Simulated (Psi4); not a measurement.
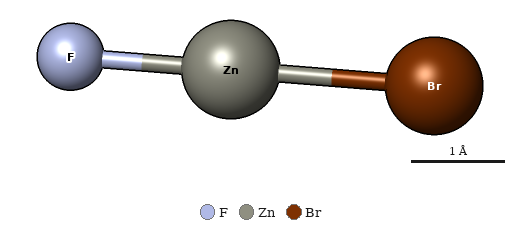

*The input geometry (ball-and-stick view, seen at a tilt). Sticks mark near contacts.*

Bond lengths as drawn: Br–Zn 2.21 Å and F–Zn 1.74 Å.

**Run report: ZnBrF, geometry relaxation**

The run: geometry relaxation of ZnBrF. Method and program: PBE0/def2-TZVP, RKS, dispersion D4 (Psi4 1.11).

The geometry comes from this level: own PBE0/def2-TZVP.

The input (input.dat)
```
memory 3.3 GB

molecule m {
  F      1.884800     0.193100    -1.968630
  Zn     1.002590    -0.066910    -0.488790
  Br    -0.116370    -0.396690     1.388170
  symmetry c1
}

set {
  basis def2-TZVP
  reference rks
  scf_type df
  geom_maxiter 50
  max_force_g_convergence 0.0002
}

e = optimize('pbe0-d4')
```

Run on 2 threads of AMD EPYC (Zen 3), 128 GiB of memory available, shared host.

Command:
```bash
psi4 -n 2 input.dat output.dat
```

The program's output
```
Psi4 1.11 release

gradient() will perform analytic gradient computation.

   => Loading Basis Set <=

    Name: DEF2-TZVP
    Role: ORBITAL
    Keyword: BASIS

   => PBE0-D4(BJ,EEQ)ATM: Empirical Dispersion <=

        a1 =       0.400856
        a2 =       5.029288
       alp =      16.000000
        s6 =       1.000000
        s8 =       1.200655
        s9 =       1.000000
        ga =       3.000000
        gc =       2.000000
        wf =       6.000000

         ---------------------------------------------------------
                                   SCF
                              RKS Reference
                        2 Threads,   3147 MiB Core
         ---------------------------------------------------------

  ==> Geometry <==

    Molecular point group: c1
    Full point group: C_inf_v

    Geometry (in Angstrom), charge = 0, multiplicity = 1:

       Center              X                  Y                   Z               Mass
    ------------   -----------------  -----------------  -----------------  -----------------
         F            0.000001852249    -0.000002956133    -2.615428372455    18.998403162730
         ZN           0.000001852249    -0.000002956133    -0.873066151274    63.929142010000
         BR          -0.000001946347     0.000003106311     1.336867144450    78.918337600000

  Running in c1 symmetry.

  Rotational constants: A = ************  B =      0.05272  C =      0.05272 [cm^-1]
  Rotational constants: A = ************  B =   1580.63566  C =   1580.63566 [MHz]
  Nuclear repulsion =  375.604702147961234

  Charge       = 0
  Multiplicity = 1
  Electrons    = 74
  Nalpha       = 37
  Nbeta        = 37

  ==> Algorithm <==

  SCF Algorithm Type is DF.
  DIIS enabled.
  MOM disabled.
  Fractional occupation disabled.
  Guess Type is SAD.
  Energy threshold   = 1.00e-08
  Density threshold  = 1.00e-08
  Integral threshold = 1.00e-12

  ==> Primary Basis <==

  Basis Set: DEF2-TZVP
    Blend: DEF2-TZVP
    Number of shells: 43
    Number of basis functions: 127
    Number of Cartesian functions: 146
    Spherical Harmonics?: true
    Max angular momentum: 3

  ==> DFT Potential <==

   => LibXC <=

    Version 7.1.2

   => Composite Functional: PBE0-D4BJEEQATM <=

    PBE0-d4bjeeqatm Hyb-GGA Exchange-Correlation Functional

    Deriv               =              1
    GGA                 =           TRUE
    Meta                =          FALSE

    Exchange Hybrid     =           TRUE
    MP2 Hybrid          =          FALSE

   => Exchange Functionals <=

    0.7500   Perdew, Burke & Ernzerhof

   => Exact (HF) Exchange <=

    0.2500               HF

   => Correlation Functionals <=

    1.0000   Perdew, Burke & Ernzerhof

   => LibXC Density Thresholds  <==

    XC_HYB_GGA_XC_PBEH:  1.00E-15

   => Molecular Quadrature <=

    Radial Scheme          =       TREUTLER
    Pruning Scheme         =           NONE
    Nuclear Scheme         =       TREUTLER

    Blocking Scheme        =         OCTREE
    BS radius alpha        =              1
    Pruning alpha          =              1
    Radial Points          =             75
    Spherical Points       =            302
    Total Points           =          64992
    Total Blocks           =            569
    Max Points             =            255
    Max Functions          =            120
    Weights Tolerance      =       1.00E-15

   => Loading Basis Set <=

    Name: (DEF2-TZVP AUX)
    Role: JKFIT
    Keyword: DF_BASIS_SCF

  ==> Integral Setup <==

  DFHelper Memory: AOs need 0.074 GiB; user supplied 2.147 GiB.
  SCF_SUBTYPE=INCORE selected. In-core MEM_DF algorithm will be used.
  Using in-core AOs.

  ==> MemDFJK: Density-Fitted J/K Matrices <==

    J tasked:                   Yes
    K tasked:                   Yes
    wK tasked:                   No
    Memory [MiB]:              2198
    Algorithm:                 Core
    Schwarz Cutoff:           1E-12
    Mask sparsity (%):       8.5684
    Fitting Condition:        1E-10

   => Auxiliary Basis Set <=

  Basis Set: (DEF2-TZVP AUX)
    Blend: DEF2-UNIVERSAL-JKFIT
    Number of shells: 143
    Number of basis functions: 607
    Number of Cartesian functions: 841
    Spherical Harmonics?: true
    Max angular momentum: 6

  Cached 100.0% of DFT collocation blocks in 0.158 [GiB].

  Minimum eigenvalue in the overlap matrix is 5.9173561695E-03.
  Reciprocal condition number of the overlap matrix is 1.4824652719E-03.
    Using symmetric orthogonalization.

  ==> Pre-Iterations <==

  SCF Guess: Superposition of Atomic Densities via on-the-fly atomic UHF (no occupation information).

   -------------------------
    Irrep   Nso     Nmo
   -------------------------
     A        127     127
   -------------------------
    Total     127     127
   -------------------------

  ==> Iterations <==

                           Total Energy        Delta E     RMS |[F,P]|

   @DF-RKS iter SAD: -4448.43244574398705   -4.44843e+03   0.00000e+00
   @DF-RKS iter   1: -4450.09328897269552   -1.66084e+00   3.41840e-02 DIIS/ADIIS
   @DF-RKS iter   2: -4404.21929758631359    4.58740e+01   7.38737e-02 DIIS/ADIIS
   @DF-RKS iter   3: -4452.48968621892254   -4.82704e+01   1.37666e-02 DIIS/ADIIS
   @DF-RKS iter   4: -4452.79716832099257   -3.07482e-01   3.63708e-03 DIIS/ADIIS
   @DF-RKS iter   5: -4452.88465790206828   -8.74896e-02   1.13324e-03 DIIS/ADIIS
   @DF-RKS iter   6: -4452.88814474247010   -3.48684e-03   4.08997e-04 DIIS/ADIIS
   @DF-RKS iter   7: -4452.88870297335052   -5.58231e-04   2.05366e-04 DIIS/ADIIS
   @DF-RKS iter   8: -4452.88888842905999   -1.85456e-04   2.28503e-05 DIIS
   @DF-RKS iter   9: -4452.88889100919096   -2.58013e-06   2.64727e-06 DIIS
   @DF-RKS iter  10: -4452.88889103644851   -2.72576e-08   3.10741e-07 DIIS
   @DF-RKS iter  11: -4452.88889103702695   -5.78439e-10   1.13432e-07 DIIS
   @DF-RKS iter  12: -4452.88889103708880   -6.18456e-11   1.12545e-08 DIIS
   @DF-RKS iter  13: -4452.88889103709425   -5.45697e-12   2.65299e-09 DIIS
  Energy and wave function converged.

  ==> Post-Iterations <==

   Electrons on quadrature grid:
      Ntotal   =   73.9999814944 ; deviation = -1.851e-05

    Orbital Energies [Eh]
    ---------------------

    Doubly Occupied:

       1A   -483.267988     2A   -347.667815     3A    -62.668152
       4A    -56.440752     5A    -56.438808     6A    -56.438808
       7A    -42.407100     8A    -37.348973     9A    -37.348973
      10A    -37.344924    11A    -24.721089    12A     -8.786987
      13A     -6.594815    14A     -6.588411    15A     -6.588411
      16A     -4.955293    17A     -3.332140    18A     -3.332140
      19A     -3.327124    20A     -2.681038    21A     -2.679033
      22A     -2.679033    23A     -2.673823    24A     -2.673794
      25A     -1.149773    26A     -0.798991    27A     -0.592290
      28A     -0.589148    29A     -0.589148    30A     -0.585525
      31A     -0.585520    32A     -0.425395    33A     -0.392858
      34A     -0.392858    35A     -0.387654    36A     -0.326652
      37A     -0.326652

    Virtual:

      38A     -0.068175    39A     -0.011671    40A     -0.011671
      41A      0.068863    42A      0.109953    43A      0.159112
      44A      0.159112    45A      0.203707    46A      0.203707
      47A      0.204285    48A      0.275595    49A      0.275595
      50A      0.285743    51A      0.285743    52A      0.331883
      53A      0.341624    54A      0.341624    55A      0.440910
      56A      0.518312    57A      0.518312    58A      0.533251
      59A      0.703118    60A      0.751848    61A      0.751848
      62A      0.909770    63A      1.054291    64A      1.097987
      65A      1.097987    66A      1.152108    67A      1.152114
      68A      1.220110    69A      1.348504    70A      1.348514
      71A      1.450782    72A      1.450782    73A      1.520710
      74A      1.520710    75A      1.524951    76A      1.524951
      77A      1.538161    78A      1.623389    79A      1.623389
      80A      1.626618    81A      1.653148    82A      1.653148
      83A      1.826933    84A      2.006832    85A      2.006847
      86A      2.187121    87A      2.187121    88A      2.295225
      89A      2.295225    90A      2.420387    91A      2.772520
      92A      3.317901    93A      3.317901    94A      3.412311
      95A      3.908495    96A      4.005817    97A      4.005961
      98A      4.044296    99A      4.094521   100A      4.094521
     101A      4.329903   102A      4.750100   103A      4.750124
     104A      4.868369   105A      4.868369   106A      5.427508
     107A      6.463350   108A      6.463350   109A      6.468029
     110A      6.468060   111A      6.476215   112A      6.476215
     113A      6.528004   114A      6.915488   115A      6.915573
     116A      6.931027   117A      6.931027   118A      6.942457
     119A      6.942457   120A      6.964787   121A      7.420689
     122A      8.323635   123A      8.324281   124A      8.421698
     125A      8.421698   126A      8.760337   127A     56.946188

    Final Occupation by Irrep:
              A
    DOCC [    37 ]
    NA   [    37 ]
    NB   [    37 ]

  @DF-RKS Final Energy: -4452.88889103709425

   => Energetics <=

    Nuclear Repulsion Energy =            375.6047021479612340
    One-Electron Energy =               -6953.7242869332449118
    Two-Electron Energy =                2255.3078678490323910
    DFT Exchange-Correlation Energy =    -130.0756842856782214
    Empirical Dispersion Energy =          -0.0014898151645216
    VV10 Nonlocal Energy =                  0.0000000000000000
    Total Energy =                      -4452.8888910370933445

Computation Completed

Properties will be evaluated at   0.000000,   0.000000,   0.000000 [a0]

Properties computed using the SCF density matrix

 Multipole Moments:

 ------------------------------------------------------------------------------------
     Multipole            Electronic (a.u.)      Nuclear  (a.u.)        Total (a.u.)
 ------------------------------------------------------------------------------------

 L = 1.  Multiply by 2.5417464519 to convert [e a0] to [Debye]
 Dipole X            :         -0.0000057            0.0000078            0.0000021
 Dipole Y            :          0.0000091           -0.0000124           -0.0000033
 Dipole Z            :          5.9402442           -5.5567205            0.3835238
 Magnitude           :                                                    0.3835238

 ------------------------------------------------------------------------------------

	total time  =          8 seconds =       0.13 minutes

         ------------------------------------------------------------
                                   SCF GRAD
         ------------------------------------------------------------

  ==> Geometry <==

    Molecular point group: c1
    Full point group: C_inf_v

    Geometry (in Angstrom), charge = 0, multiplicity = 1:

       Center              X                  Y                   Z               Mass
    ------------   -----------------  -----------------  -----------------  -----------------
         F            0.000001852249    -0.000002956133    -2.615428372455    18.998403162730
         ZN           0.000001852249    -0.000002956133    -0.873066151274    63.929142010000
         BR          -0.000001946347     0.000003106311     1.336867144450    78.918337600000

  Nuclear repulsion =  375.604702147961234

  ==> Basis Set <==

  Basis Set: DEF2-TZVP
    Blend: DEF2-TZVP
    Number of shells: 43
    Number of basis functions: 127
    Number of Cartesian functions: 146
    Spherical Harmonics?: true
    Max angular momentum: 3

  ==> DFJKGrad: Density-Fitted SCF Gradients <==

    Gradient:                    1
    J tasked:                  Yes
    K tasked:                  Yes
    wK tasked:                  No
    Integrals threads:           2
    Memory [MiB]:             2360
    Schwarz Cutoff:          1E-12
    Fitting Condition:       1E-10

   => Auxiliary Basis Set <=

  Basis Set: (DEF2-TZVP AUX)
    Blend: DEF2-UNIVERSAL-JKFIT
    Number of shells: 143
    Number of basis functions: 607
    Number of Cartesian functions: 841
    Spherical Harmonics?: true
    Max angular momentum: 6

  ==> DFT Potential <==

   => LibXC <=

    Version 7.1.2

   => Composite Functional: PBE0-D4BJEEQATM <=

    PBE0-d4bjeeqatm Hyb-GGA Exchange-Correlation Functional

    Deriv               =              1
    GGA                 =           TRUE
    Meta                =          FALSE

    Exchange Hybrid     =           TRUE
    MP2 Hybrid          =          FALSE

   => Exchange Functionals <=

    0.7500   Perdew, Burke & Ernzerhof

   => Exact (HF) Exchange <=

    0.2500               HF

   => Correlation Functionals <=

    1.0000   Perdew, Burke & Ernzerhof

   => LibXC Density Thresholds  <==

    XC_HYB_GGA_XC_PBEH:  1.00E-15

   => Molecular Quadrature <=

    Radial Scheme          =       TREUTLER
    Pruning Scheme         =           NONE
    Nuclear Scheme         =       TREUTLER

    Blocking Scheme        =         OCTREE
    BS radius alpha        =              1
    Pruning alpha          =              1
    Radial Points          =             75
    Spherical Points       =            302
    Total Points           =          64992
    Total Blocks           =            569
    Max Points             =            255
    Max Functions          =            120
    Weights Tolerance      =       1.00E-15

  -Total Gradient:
     Atom            X                  Y                   Z
    ------   -----------------  -----------------  -----------------
       1       -0.000000029676     0.000000047363     0.000053124805
       2        0.000000053496    -0.000000085379     0.000061457122
       3       -0.000000023591     0.000000037651     0.000008884682

	total time  =          2 seconds =       0.03 minutes

    			-----------------------------------------

    			 OPTKING 3.0: for geometry optimizations

    			        with contributions from

    			-----------------------------------------

	                            ===> Fragment 1 <==

	 Z (Atomic Numbers)          Masses                          Geom
	       9.000000            18.998403          0.00000350 -0.00000559 -4.94244332
	      30.000000            63.929142          0.00000350 -0.00000559 -1.64985592
	      35.000000            78.918338         -0.00000368  0.00000587  2.52631277

	 - Coordinate -           - BOHR/RAD -       - ANG/DEG -
	 R(1,2)           =         3.292587           1.742362
	 R(2,3)           =         4.176169           2.209933
	 L(1,2,3)         =         3.141594         180.000098
	 l(1,2,3)         =         3.141595         180.000157

	        --- Internal Coordinate Step in ANG or DEG, aJ/ANG or AJ/DEG ---
	-------------------------------------------------------------------------------
	           Coordinate      Previous         Force          Change          New
	           ----------      --------        ------          ------        ------
	               R(1,2)       1.74236        0.00010        0.00002       1.74238
	               R(2,3)       2.20993        0.00027        0.00009       2.21003
	             L(1,2,3)     180.00010       -0.00000       -0.00002     180.00008
	             l(1,2,3)     180.00016       -0.00000       -0.00004     180.00012
	-------------------------------------------------------------------------------

	                                 ==> Convergence Check <==

	Measures of convergence in internal coordinates in au.

	Criteria marked as inactive (o), active & met (*), and active & unmet ( ).

	----------------------------------------------------------------------------------------------~
	   Step    Total Energy     Delta E     Max Force     RMS Force      Max Disp      RMS Disp   ~
	----------------------------------------------------------------------------------------------~
	  Convergence Criteria              o    2.00e-04 *             o             o             o~
	----------------------------------------------------------------------------------------------~
	     1   -4452.88889104   -4.45e+03 o    3.23e-05 *    1.72e-05 o    1.74e-04 o    8.93e-05 o  ~
	----------------------------------------------------------------------------------------------

Next Geometry in Ang
	Fragment 1 (Ang)

	    F   0.0000019946  -0.0000031833  -2.6154726474
	   Zn   0.0000015978  -0.0000025500  -0.8730901507
	   Br  -0.0000018342   0.0000029274   1.3369354188

    Final optimized geometry and variables:
    Molecular point group: c1
    Full point group: C_inf_v

    Geometry (in Angstrom), charge = 0, multiplicity = 1:

    F            0.000001852249    -0.000002956133    -2.615428372455
    ZN           0.000001852249    -0.000002956133    -0.873066151274
    BR          -0.000001946347     0.000003106311     1.336867144450

    Psi4 run time: 0:00:11.78
```

Standard output
```
Optimizer: Optimization complete!
```

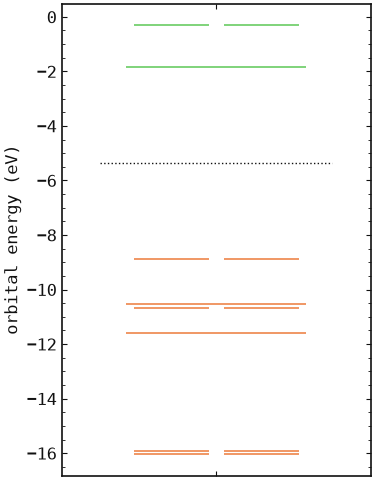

*Orbital energies near the frontier; the dotted line parts filled from empty levels, and levels within 0.02 eV of each other stand side by side.*

Highest filled −8.89 eV, lowest empty −1.86 eV, 7.03 eV apart.

Summary

| quantity | value |
| --- | --- |
| outcome | converged |
| total energy | −4452.888891 hartree |
| dispersion energy | −0.001490 hartree |
| basis functions | 127 |
| HOMO | −8.89 eV |
| LUMO | −1.86 eV |
| dipole moment | 0.97 D |
| wall time | 14 s (CPU time 30 s) |
| peak memory | 0.51 GiB |
